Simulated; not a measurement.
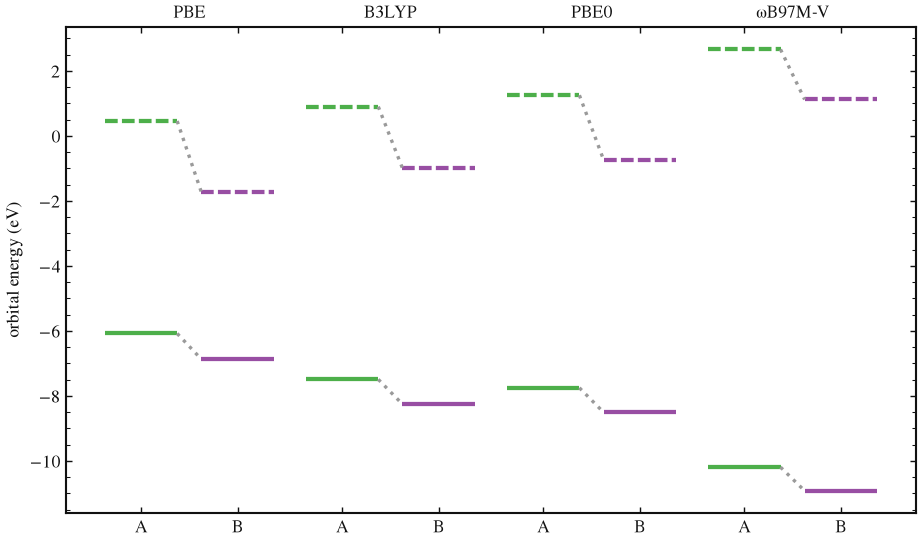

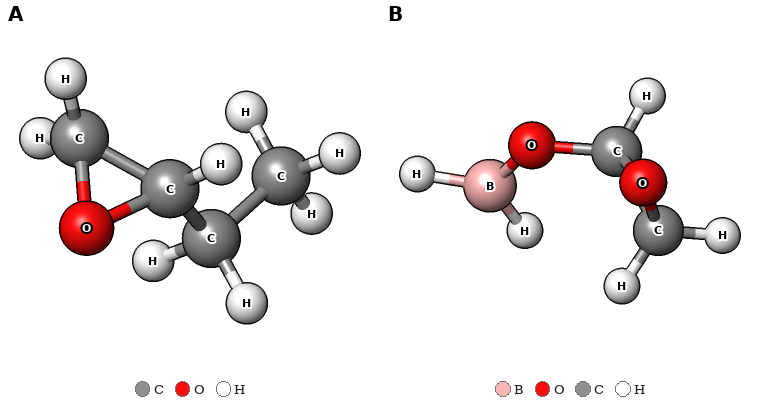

One change: A, C₄H₈O (SMILES CC[C@H]1CO1), becomes B, C₂H₅BO₂ (SMILES BO[C@@H]1CO1). C₂H₅ on C is replaced by BH₂O (bound through O). HOMO (solid) and LUMO (dashed) computed in def2-TZVPP at PBE0-D4/def2-TZVP geometries, both minima by their frequencies, gas phase. Empty levels above zero depend strongly on the basis.

What does the change do to HOMO and LUMO?

PBE: the HOMO falls by 0.79 eV, the LUMO falls by 2.18 eV, and the separation goes from 6.54 to 5.14 eV. B3LYP: the HOMO falls by 0.76 eV, the LUMO falls by 1.89 eV, and the separation goes from 8.39 to 7.26 eV. PBE0: the HOMO falls by 0.75 eV, the LUMO falls by 1.98 eV, and the separation goes from 9.00 to 7.77 eV. ωB97M-V: the HOMO falls by 0.73 eV, the LUMO falls by 1.54 eV, and the separation goes from 12.85 to 12.04 eV.

Do the functionals agree on the effect?

They agree on the direction for both levels; the HOMO shift lies between −0.79 and −0.73 eV and the LUMO shift between −2.18 and −1.54 eV, while the separations themselves differ by up to 6.9 eV between functionals.

Note: one conformer of each flexible molecule.
